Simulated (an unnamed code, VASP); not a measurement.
# Cross-check of Pd (linear Pd chain, spacing 3.025 A) between VASP and the unnamed code

Aim: how closely do two programs agree when they are given the same cell, functional and k mesh?

Method: plane waves, with VASP 6.6.1 beside it; single point at PBE, in the unnamed code.

## 1. Set-up

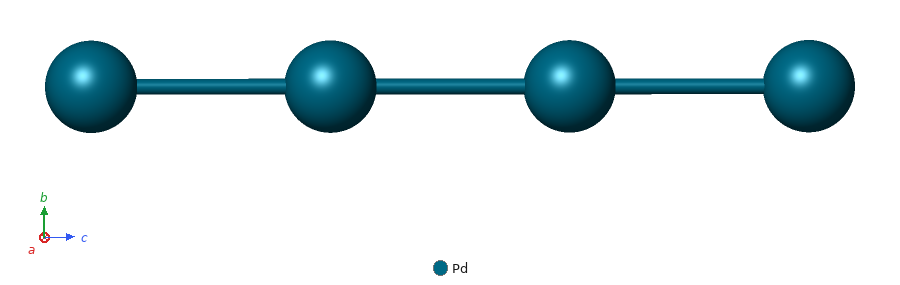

The starting structure, seen from the side, with the c axis across the page (palladium blue). 1×1×3 cells are drawn. Some periodic images of atoms are drawn too.

The cell holds 1 atom: 1 Pd. Its edges and angles: a = 12.000 Å, b = 12.000 Å, c = 3.025 Å, α = 90.0°, β = 90.0°, γ = 90.0°. As first built, before any earlier steps moved the atoms: model lattice. Vacuum lies along a and b. The structure's axis is c.

## 2. VASP: single point, PBE

With cell and atoms fixed, the geometry can't cause a difference; cores, projectors, grids and the points listed under the comparison can.

Lines of VASP's logs that name or quote its potential files are left out.

The input, INCAR:

```
SYSTEM = Pd
PREC = Normal
ENCUT = 350
EDIFF = 1E-06
NELM = 150
ISMEAR = 0
SIGMA = 0.05
LREAL = .FALSE.
ALGO = Normal
GGA = PE
NBANDS = 11
ISPIN = 2
MAGMOM = 0.69
LASPH = .TRUE.
LMAXMIX = 4
LORBIT = 11
LWAVE = .FALSE.
LCHARG = .FALSE.
KPAR = 2
AMIX = 0.2
BMIX = 1E-04
AMIX_MAG = 0.8
BMIX_MAG = 1E-04
NUPDOWN = 0.69
```

The input, POSCAR:

```
Pd
1.0
   12.0000000000      0.0000000000      0.0000000000
    0.0000000000     12.0000000000      0.0000000000
    0.0000000000      0.0000000000      3.0250000000
Pd
1
Direct
    0.5000000000      0.5000000000      0.0000000000
```

The input, KPOINTS:

```
Automatic mesh
0
Gamma
1 1 20
0 0 0
```

PAW data sets: Pd (PBE family, release 64).

Launch:

```sh
$ mpirun -np 2 vasp_std
```

Numbers of over 12 decimals in the logs are rounded to 6 here.

Log:

```text
[banner, memory and clock lines left out]
running    2 mpi-ranks, on    1 nodes
 distrk:  each k-point on    1 cores,    2 groups
 distr:  one band on    1 cores,    1 groups

 POSCAR found type information on POSCAR Pd
 POSCAR found :  1 types and       1 ions
 LDA part: xc-table for (Slater+PW92), standard interpolation
 POSCAR, INCAR and KPOINTS ok, starting setup
 FFT: planning ... GRIDC
 FFT: planning ... GRID_SOFT
 FFT: planning ... GRID
 WAVECAR not read
 entering main loop
       N       E                     dE             d eps       ncg     rms          rms(c)
DAV:   1     0.634315768883E+02    0.63432E+02   -0.17582E+03   484   0.379E+02
DAV:   2     0.414062181020E+01   -0.59291E+02   -0.52740E+02   917   0.589E+01
DAV:   3    -0.231420920629E+01   -0.64548E+01   -0.61527E+01   565   0.388E+01
DAV:   4    -0.239386798542E+01   -0.79659E-01   -0.79288E-01   582   0.526E+00
DAV:   5    -0.239606759291E+01   -0.21996E-02   -0.21987E-02   589   0.874E-01    0.268E+00
DAV:   6    -0.227174309542E+01    0.12432E+00   -0.36484E-01   520   0.380E+00    0.165E+00
DAV:   7    -0.223940589018E+01    0.32337E-01   -0.12241E-01   502   0.193E+00    0.131E+00
DAV:   8    -0.222769540767E+01    0.11710E-01   -0.11556E-02   525   0.617E-01    0.584E-01
DAV:   9    -0.222548589036E+01    0.22095E-02   -0.66212E-03   490   0.409E-01    0.152E-01
DAV:  10    -0.222604922510E+01   -0.56333E-03   -0.15668E-03   520   0.196E-01    0.126E-01
DAV:  11    -0.222615138909E+01   -0.10216E-03   -0.92540E-05   490   0.596E-02    0.120E-01
DAV:  12    -0.222616798449E+01   -0.16595E-04   -0.20290E-04   490   0.105E-01    0.763E-02
DAV:  13    -0.222603085077E+01    0.13713E-03   -0.16154E-04   511   0.812E-02    0.249E-02
DAV:  14    -0.222626426652E+01   -0.23342E-03   -0.48970E-05   490   0.556E-02    0.585E-03
DAV:  15    -0.222626969774E+01   -0.54312E-05   -0.14967E-06   529   0.867E-03    0.347E-03
DAV:  16    -0.222626959021E+01    0.10753E-06   -0.87374E-07   499   0.627E-03
   1 F= -.22262696E+01 E0= -.22233376E+01  d E =-.586391E-02  mag=     0.6900
```

From OUTCAR (step 2):

```text
ion  position               nearest neighbor table
   1  0.500  0.500  0.000-

  LATTYP: Found a simple tetragonal cell.
 ALAT       =    12.0000000000
 C/A-ratio  =     0.2520833333

 Subroutine GETGRP returns: Found 16 space group operations
 (whereof 16 operations were pure point group operations)

The static configuration has the point symmetry D_4h.

 Found     11 irreducible k-points:

   k-points           NKPTS =     11   k-points in BZ     NKDIM =     11   number of bands    NBANDS=     11

   dimension x,y,z NGX =    56 NGY =   56 NGZ =   14
   dimension x,y,z NGXF=   112 NGYF=  112 NGZF=   28

   ENCUT  =  350.0 eV  25.72 Ry    5.07 a.u.  18.31 18.31  4.61*2*pi/ulx,y,z

   NELECT =      10.0000    total number of electrons

 k-points in reciprocal lattice and weights: Automatic mesh
   0.00000000  0.00000000  0.00000000       0.050
   0.00000000  0.00000000  0.05000000       0.100
   0.00000000  0.00000000  0.10000000       0.100
   0.00000000  0.00000000  0.15000000       0.100
   0.00000000  0.00000000  0.20000000       0.100
   0.00000000  0.00000000  0.25000000       0.100
   0.00000000  0.00000000  0.30000000       0.100
   0.00000000  0.00000000  0.35000000       0.100
   0.00000000  0.00000000  0.40000000       0.100
   0.00000000  0.00000000  0.45000000       0.100
   0.00000000  0.00000000  0.50000000       0.050

 average (electrostatic) potential at core
       1 -82.7572

 E-fermi :  -4.2592

 spin component 1
 k-point     1 :       0.0000    0.0000    0.0000
  band No.  band energies     occupation
    ...
      2      -4.9986      1.00000
      3      -4.9985      1.00000
      4      -4.6333      1.00000
      5      -4.5181      1.00000
      6      -4.5181      1.00000
      7      -1.0640      0.00000
      8      -1.0640      0.00000
      9       0.1818      0.00000
     10       0.8624      0.00000
     11       1.5266      0.00000

 k-point     2 :       0.0000    0.0000    0.0500
  band No.  band energies     occupation
    ...
      2      -4.9932      1.00000
      3      -4.9932      1.00000
      4      -4.6079      1.00000
      5      -4.5550      1.00000
      6      -4.5550      1.00000
      7      -1.0050      0.00000
      8      -1.0050      0.00000
      9       0.2220      0.00000
     10       0.9029      0.00000
     11       1.5705      0.00000

 k-point     3 :       0.0000    0.0000    0.1000
  band No.  band energies     occupation
    ...
      2      -4.9775      1.00000
      3      -4.9775      1.00000
      4      -4.6575      1.00000
      5      -4.6575      1.00000
      6      -4.5297      1.00000
      7      -0.8342      0.00000
      8      -0.8342      0.00000
      9       0.3428      0.00000
     10       1.0245      0.00000
     11       1.6900      0.00000

 k-point     4 :       0.0000    0.0000    0.1500
  band No.  band energies     occupation
    ...
      2      -4.9530      1.00000
      3      -4.9530      1.00000
      4      -4.8056      1.00000
      5      -4.8056      1.00000
      6      -4.3917      0.95000
      7      -0.5655      0.00000
      8      -0.5655      0.00000
      9       0.5444      0.00000
     10       1.2273      0.00000
     11       1.8894      0.00000

 k-point     5 :       0.0000    0.0000    0.2000
  band No.  band energies     occupation
      1      -5.7922      1.00000
      2      -4.9764      1.00000
      3      -4.9764      1.00000
      4      -4.9220      1.00000
      5      -4.9219      1.00000
      6      -4.1775      0.00001
      7      -0.2130      0.00000
      8      -0.2130      0.00000
      9       0.8270      0.00000
     10       1.5113      0.00000
    ...

 k-point     6 :       0.0000    0.0000    0.2500
  band No.  band energies     occupation
      1      -5.4759      1.00000
      2      -5.1497      1.00000
      3      -5.1497      1.00000
      4      -4.8874      1.00000
      5      -4.8874      1.00000
      6      -3.8582      0.00000
      7       0.2127      0.00000
      8       0.2127      0.00000
      9       1.1911      0.00000
     10       1.8767      0.00000
    ...

  Total       -0.1192227     -0.1192227     -2.8942601      0.0000000      0.0000000     -0.0000000
  in kB       -0.4385120     -0.4385120    -10.6453580      0.0000000      0.0000000     -0.0000000
  external PRESSURE =      -3.8407940 kB  Pullay stress =       0.0000000 kB

  energy-cutoff  :      350.00
  volume of cell :      435.60
      direct lattice vectors                 reciprocal lattice vectors
    12.000000000  0.000000000  0.000000000     0.083333333  0.000000000  0.000000000
     0.000000000 12.000000000  0.000000000     0.000000000  0.083333333  0.000000000
     0.000000000  0.000000000  3.025000000     0.000000000  0.000000000  0.330578512

 POSITION                                       TOTAL-FORCE (eV/Angst)
 -----------------------------------------------------------------------------------
      6.00000      6.00000      0.00000         0.000000      0.000000      0.000000
 -----------------------------------------------------------------------------------
    total drift:                                0.000000      0.000000      0.000000

  FREE ENERGIE OF THE ION-ELECTRON SYSTEM (eV)
  ---------------------------------------------------
  free  energy   TOTEN  =        -2.2262695902 eV

  energy  without entropy=       -2.2204056777  energy(sigma->0) =       -2.22333763

 total charge
# of ion       s       p       d       tot
------------------------------------------
    1        0.208   0.034   8.766   9.008

 magnetization (x)
# of ion       s       p       d       tot
------------------------------------------
    1        0.112  -0.001   0.402   0.513

[... 6 further parts left out ...]
```

## 3. The unnamed code: single point, PBE

The unnamed code runs on its default PAW (the set named soft_2) files.

The same cell, functional, mesh and smearing now go to the unnamed code, which takes its cutoff from its data sets.

The input, input.yaml:

```yaml
crystal:
  lattice:
    - [12.0, 0.0, 0.0]
    - [0.0, 12.0, 0.0]
    - [0.0, 0.0, 3.025]
  atoms:
    - { symbol: Pd, position: [0.5, 0.5, 0.0], spin: 0.69 }
hamiltonian:
  xc: pbe
  pseudopotentials: { kind: paw }
magnetization:
  spin_polarized: true
  initial_magnetization: 0.69
  spin_locking: { lock_magnetization: hard }
kpoints:
  mp_grid: { grid: [1, 1, 20] }
scf:
  occupations: { method: gaussian, width: 0.05 }
  n_extra_bands: 6
output:
  forces: true
  eigenvalues: true
```

Launch:

```sh
$ dft run input.yaml --threads 2 --pin off --max-ram 4608MiB --backend cpu --events-out ev --progress --plain --runs-dir out
```

Log:

```text
scf.n_extra_bands = 6 over 10 filled bands (N_el = 18.0): the run solves 16 bands
Engine: dft, aarch64-unknown-linux-gnu
Pseudopotentials: kind: paw
Pseudopotential: Pd, paw, valence charge 18, recommended cutoff 420 eV (normal), Pd.paw
Functional definition: PBE
  parameter kappa = 0.804
  parameter beta = 0.066725
  exchange = pbe_x(kappa = kappa, mu = beta*pi^2/3)
  correlation = pbe_c(beta = beta)
Crystal: 1 atoms, lattice volume = 435.600 Å³
Basis set: ecut = 420 eV, 8475 PW (Γ), exchange–correlation on 162×162×48 points (8 copies of the dense FFT grid, shifted against one another)
Bands: 16, of which v1, the nominal top of the filled ones, is band 9 counted from 1 (8 counted from 0)
Symmetry: 16 space group operations
Space group: P4/mmm (ITA 123), of the structure as read, at distance tolerance 7.6e-5 Å
Magnetic group: BNS 123.339 (UNI 999), of the structure as read, at distance tolerance 7.6e-5 Å
k-points: 11 of 20
Non-local potential: Pd, projectors of the file, l = 0: 2, l = 1: 2, l = 2: 2, l = 3: 1
PAW form: soft (Blöchl's): semilocal exchange-correlation on the pseudo side does not see the compensation charge
PAW one-centre angular grid: Pd, 590 points (default); XC on 64 Gauss nodes
Initial density: superposition of atomic densities (neutral atoms: chi_scale 0, normalization atom)
Starting moments: Σ|m| = 0.69 μB on 1 of 1 site
Initial wavefunctions: pseudopotential atomic-orbital guess
Functional: x = pbe(κ = 0.804, μ = 0.219515), c = pbe(β = 0.066725)
SCF iter   1: F=—  HF=-6970.378013 eV  |F-HF|=—  |Δ(HF+E_count)|=         —  Δρ=1.38e-2 (↑1.27e-2 ↓1.38e-2)  dr2=3.62e0  dr2_m=6.22e-2  M=0.690 μB ∫|m|=0.698 μB  β_m=0.30  ethr=3.10e-3  ⟨swp⟩=6.1  Hψ=1932  notcnv=0
preconditioner: auto → LDOS  [metal: Δε(μ)=0.045 eV  Ē_g=5.353 eV  σ=0.050 eV  W_gap=0.47  n_scr=28 (ndim 8)  ℏωp=5.6 eV  f_vac=0.868  D(μ)=7.13/eV (n_scr^D=36)]
spin=Collinear: LDOS preconditioning applied to the charge; magnetization (m = ρ↑ − ρ↓) channel mixes plain (no charge-response kernel on spin).
SCF iter   2: F=—  HF=-6970.044261 eV  |F-HF|=—  |Δ(HF+E_count)|=   3.34e-1  Δρ=9.34e-3 (↑6.93e-3 ↓9.34e-3)  dr2=1.41e0  dr2_m=3.47e-2  M=0.690 μB ∫|m|=0.717 μB  β_m=0.50  ethr=3.10e-3  ⟨swp⟩=3.1  Hψ=741  notcnv=0  defer=51
preconditioner: auto → Resta (q_TF=auto, 1.604 Å⁻¹)  ε∞=2.4  [insulator: Δε(μ)=0.101 eV  Ē_g=4.811 eV  σ=0.050 eV  W_gap=0.66  n_scr=28 (ndim 8)  ℏωp=5.6 eV  f_vac=0.882  D(μ)=3.96/eV (n_scr^D=20)  ε∞_Penn≈2.4  vacuum switching on, ρ_ref=1.7e-3 e/Å³]
spin=Collinear: Resta preconditioning applied to the charge; magnetization (m = ρ↑ − ρ↓) channel mixes plain (no charge-response kernel on spin).
SCF iter   3: F=—  HF=-6969.820390 eV  |F-HF|=—  |Δ(HF+E_count)|=   2.24e-1  Δρ=2.68e-3 (↑2.68e-3 ↓2.46e-3)  dr2=6.74e-2  dr2_m=1.56e-2  M=0.690 μB ∫|m|=0.692 μB  β_m=0.67  ethr=3.10e-3  ⟨swp⟩=2.3  Hψ=485  notcnv=0  defer=51
SCF iter   4: F=—  HF=-6969.859304 eV  |F-HF|=—  |Δ(HF+E_count)|=   3.89e-2  Δρ=3.44e-3 (↑5.70e-4 ↓3.44e-3)  dr2=3.56e-2  dr2_m=1.43e-2  M=0.690 μB ∫|m|=0.691 μB  β_m=0.83  ethr=3.74e-4  ⟨swp⟩=3.4  Hψ=616  notcnv=0  defer=49
SCF iter   5: F=—  HF=-6969.863307 eV  |F-HF|=—  |Δ(HF+E_count)|=   4.00e-3  Δρ=1.09e-3 (↑5.94e-4 ↓1.09e-3)  dr2=2.16e-3  dr2_m=2.38e-3  M=0.690 μB ∫|m|=0.691 μB  β_m=0.91  ethr=1.98e-4  ⟨swp⟩=2.5  Hψ=474  notcnv=0  defer=49
SCF iter   6: F=—  HF=-6969.865485 eV  |F-HF|=—  |Δ(HF+E_count)|=   2.18e-3  Δρ=5.16e-4 (↑3.33e-4 ↓5.16e-4)  dr2=9.92e-5  dr2_m=6.75e-4  M=0.690 μB ∫|m|=0.692 μB  β_m=0.96  ethr=1.20e-5  ⟨swp⟩=2.4  Hψ=680  notcnv=0  defer=52
SCF iter   7: F=—  HF=-6969.866761 eV  |F-HF|=—  |Δ(HF+E_count)|=   1.28e-3  Δρ=3.71e-4 (↑1.04e-4 ↓3.71e-4)  dr2=9.91e-5  dr2_m=1.90e-4  M=0.690 μB ∫|m|=0.692 μB  β_m=0.98  ethr=5.51e-7  ⟨swp⟩=2.2  Hψ=637  notcnv=0  defer=52
SCF iter   8: F=—  HF=-6969.867041 eV  |F-HF|=—  |Δ(HF+E_count)|=   2.80e-4  Δρ=1.70e-4 (↑8.91e-5 ↓1.70e-4)  dr2=2.56e-5  dr2_m=5.06e-5  M=0.690 μB ∫|m|=0.693 μB  β_m=0.93  ethr=5.51e-7  ⟨swp⟩=2.3  Hψ=519  notcnv=0  defer=52
SCF iter   9: F=—  HF=-6969.867099 eV  |F-HF|=—  |Δ(HF+E_count)|=   5.84e-5  Δρ=4.81e-5 (↑2.61e-5 ↓4.81e-5)  dr2=3.08e-6  dr2_m=2.77e-6  M=0.690 μB ∫|m|=0.692 μB  β_m=0.97  ethr=1.42e-7  ⟨swp⟩=2.0  Hψ=498  notcnv=0  defer=52
SCF iter  10: F=—  HF=-6969.867101 eV  |F-HF|=—  |Δ(HF+E_count)|=   1.62e-6  Δρ=1.33e-5 (↑6.30e-6 ↓1.33e-5)  dr2=5.84e-7  dr2_m=1.34e-7  M=0.690 μB ∫|m|=0.692 μB  β_m=0.93  ethr=1.71e-8  ⟨swp⟩=2.0  Hψ=516  notcnv=0  defer=52
SCF iter  11: F=—  HF=-6969.867102 eV  |F-HF|=—  |Δ(HF+E_count)|=   4.38e-7  Δρ=6.37e-6 (↑2.10e-6 ↓6.37e-6)  dr2=8.54e-8  dr2_m=2.94e-8  M=0.690 μB ∫|m|=0.692 μB  β_m=0.93  ethr=5.56e-10  ⟨swp⟩=9.8  Hψ=2017  notcnv=0
SCF iter  12: F=—  HF=-6969.867102 eV  |F-HF|=—  |Δ(HF+E_count)|=   1.07e-7  Δρ=3.35e-6 (↑4.44e-7 ↓3.35e-6)  dr2=1.33e-8  dr2_m=9.90e-9  M=0.690 μB ∫|m|=0.692 μB  β_m=0.97  ethr=4.74e-10  ⟨swp⟩=6.3  Hψ=1499  notcnv=0
SCF iter  13: F=-6969.867102 eV  HF=-6969.867102 eV  |F-HF|=8.28e-11  |Δ(HF+E_count)|=   1.10e-8  Δρ=2.89e-7 (↑3.72e-8 ↓2.89e-7)  dr2=8.08e-11  dr2_m=7.60e-11  M=0.690 μB ∫|m|=0.692 μB  ethr=7.39e-11  ⟨swp⟩=4.8  Hψ=1216  notcnv=0
SCF 1 converged in 13 iterations: F = -6969.867102 eV  dr2 = 8.08e-11
  greatest PAW one-centre occupation: 1.000 electrons in one spin orbital (limit 2), on the Pd atom at site 0 (counted from 0), in its partial waves of l = 0
SCF converged after 13 iterations
Stability checked in part: among states of this total moment the steps that led to this state did not find it unstable. No probe was made; neither looks for a lower state of another moment (fixed_total_moment; see scf.lower_state_search)
Magnetization: 0.6900 μB (9.3450 up, 8.6550 down)
Absolute magnetization: 0.6924 μB (∫|ρ↑−ρ↓|, with the PAW one-centre terms)
Spin contamination: 0.0033 ħ² per cell (⟨S²⟩ above its minimum at these occupations)
Per-site moments (μB) at R_I (Å): [(0.481266, 1.2478125)]
Free energy (F): -6969.867102 eV
Harris-Foulkes:  -6969.867102 eV  (|F-HF|=8.28e-11)
Internal energy: -6969.862137 eV  (E = F + TS)
E sigma→0 (E₀):  -6969.864619 eV
Entropy (-TS):   -0.004964 eV (-4.964 meV/atom)
Fermi energy:    -3.945711 (↑ -3.977791, ↓ -3.913630) eV
--- Per-component energies (eV) ---
  E_band       = -530.570716
  E_kinetic    = 515.870113
  E_local      = -6700.860331  (includes V_loc(G=0)·N_el)
  E_nonlocal   = 221.745960
  E_hartree    = 2986.543145
  E_xc         = -164.826372
  E_vxc        = -206.069003  (∫ρ·V_xc dr)
  E_paw        = -3753.580861  (= ΣΔE_a)
  E_vpaw       = -334.343581  (= ΣTr[D̂ρ^β])
  E_aug_tail   = 0.000210  (compensation charges beyond the density's cutoff)
  E_ewald      = -74.754001
  E_smearing   = -0.004964  (= −TS)
  E_closure    = -0.000000  (closes the sum)
  Σ components = -6969.867102   (vs F -6969.867102, Δ=0.00e0)
--- Forces (eV/Å), atoms counted from 1 ---
  atom   1  Pd     0.00000000     0.00000000     0.00000000
  max |Σ_I F_I| component: 0.00e0 eV/Å
--- Band table (eV; the first three rows and the last of 22) ---
  k-point 0 ↑: bands = [... 5 lower, -4.6691, -4.6690, -4.2816, -4.1535, -4.1535, -0.7122, -0.7122, 0.5127, ... 3 higher]
  k-point 1 ↑: bands = [... 5 lower, -4.6637, -4.6637, -4.2558, -4.1904, -4.1904, -0.6534, -0.6534, 0.5529, ... 3 higher]
  k-point 2 ↑: bands = [... 5 lower, -4.6482, -4.6481, -4.2927, -4.2927, -4.1764, -0.4829, -0.4829, 0.6738, ... 3 higher]
  k-point 10 ↓: bands = [... 5 lower, -5.0238, -4.1317, -4.1317, -3.7493, -0.0257, 0.9659, 3.4671, 3.4671, ... 3 higher]
```

Run time: 8.1 s. Hardware: 2 threads of Arm Neoverse V1, shared host; peak memory 0.6 GiB.

In the SCF lines HF is the Harris–Foulkes energy and dr2 the Hartree energy of the density residual, in eV; the loop may stop once dr2 is under the threshold and the program's other checks hold. Hψ counts applications of the Hamiltonian.

## 4. Differences

Known differences besides the PAW data sets themselves: the data sets hold 18 valence electrons in the unnamed code (default PAW (the set named soft_2) files) and 10 in VASP; the cutoff is 420 eV in the unnamed code and 350 eV in VASP (PREC = Normal); site moments are counted in spheres of each program's own size. Total energies have different zeros and are not compared.

The two programs side by side:

```
          quantity  unnamed  VASP  difference
 total moment (μB)    0.69  0.69        0.00
moment on Pd1 (μB)    0.48  0.51       -0.03
```

## 5. Outcome

```json
{
  "difference in moment on Pd1 (single point, PBE)": "-0.032 μB"
}
```

In words: The difference in moment on Pd1 is -0.032 μB (single point, PBE). How closely two codes agree says nothing of how well the functional describes the real material.

[Lines on the potential files, build, host, timing and source positions are cut from VASP's logs without a mark.]

[Logs are printed without paths, hosts, clocks, repeated set-up lines and the standing remarks that a program may print on its own settings, such as how far it seeks lower states.]

[Hosts, paths, dates, database ids (printed as entryN), source tags and the programs' standing remarks are cut or masked in the printed files.]
